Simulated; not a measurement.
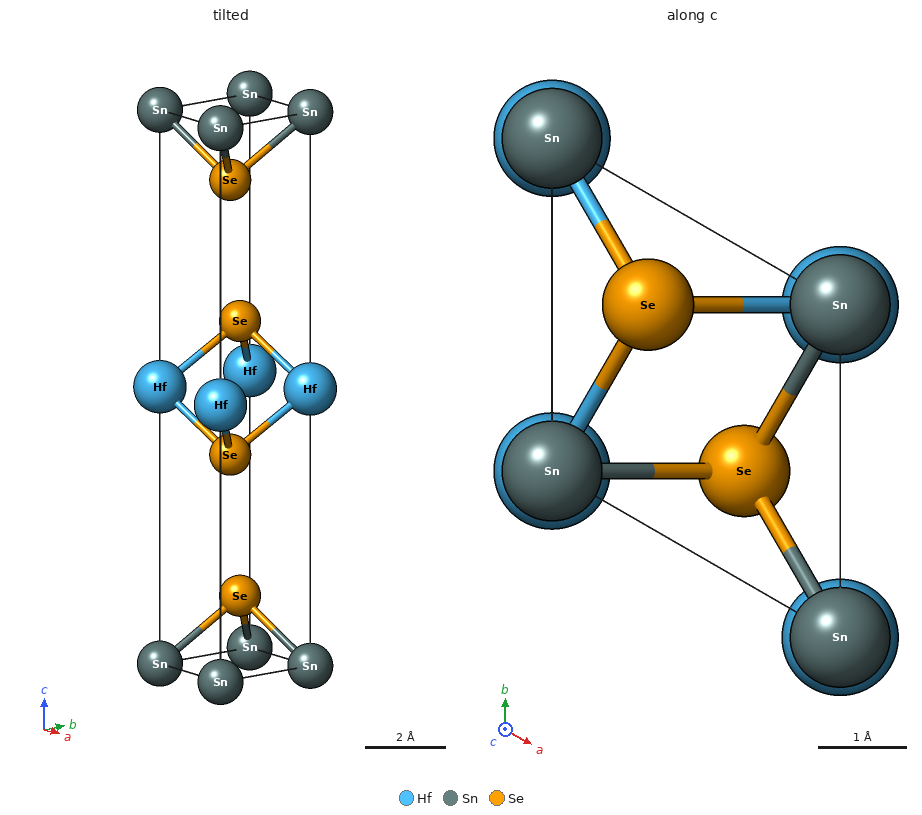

The image is a ball-and-stick drawing of a crystal, viewed slightly off an axis and along the c axis. The lines enclose the conventional unit cell; boundary atoms appear with their images.

HfSnSe4, space group P-3m1 (No. 164), a = 3.821 Å, b = 3.821 Å, c = 14.109 Å, α = 90.00°, β = 90.00°, γ = 120.00°. The cell started as a structure type filled with these elements by a generator (whether the compound takes this form wasn't checked). Earlier steps of the study may have refined or changed the cell and positions. It was the input of a calculation with the program.

This one geometry was computed with an electronic-structure code (DFT, plane waves, PAW) at three levels of theory: PBE, r2SCAN and HSE06.

**Which level gives the highest pressure at this volume, and what does that say about its equilibrium volume?**

Highest: PBE (0.0 GPa), which points to the largest equilibrium volume. Lowest, with the smallest volume: r2SCAN (-1.5 GPa) and HSE06 (-1.7 GPa). Levels within 0.5 GPa of each other can't be told apart.

**How does the band gap change with the level of theory?**

PBE: a gap of 0.46 eV, indirect; r2SCAN: a gap of 0.76 eV, indirect; HSE06: a gap of 1.13 eV, indirect.

**Collect the results in a table.**

| level | cutoff (eV) | k-mesh of the run's cell | gap (eV) | pressure (GPa) |
| --- | --- | --- | --- | --- |
| PBE | 420 | 12×12×4 | 0.46 | 0.0 |
| r2SCAN | 500 | 12×12×4 | 0.76 | -1.5 |
| HSE06 | 420 | 6×6×2 | 1.13 | -1.7 |

Gaps are taken on the k-mesh, the band path or extra points of each run.

Wall time of the runs with 6 atoms in the input: PBE single point, 30 s; r2SCAN single point, 49 s; HSE06 single point, 7.5 min. They ran on 4 threads of Intel Xeon 6975P-C (Granite Rapids). Launch command: `dft run input.yaml --threads 4 --pin off --max-ram 8192MiB --backend cpu --events-out ev --progress --plain --runs-dir out`. Each time covers all that its run computed. The hosts were shared, and the program was a development build.
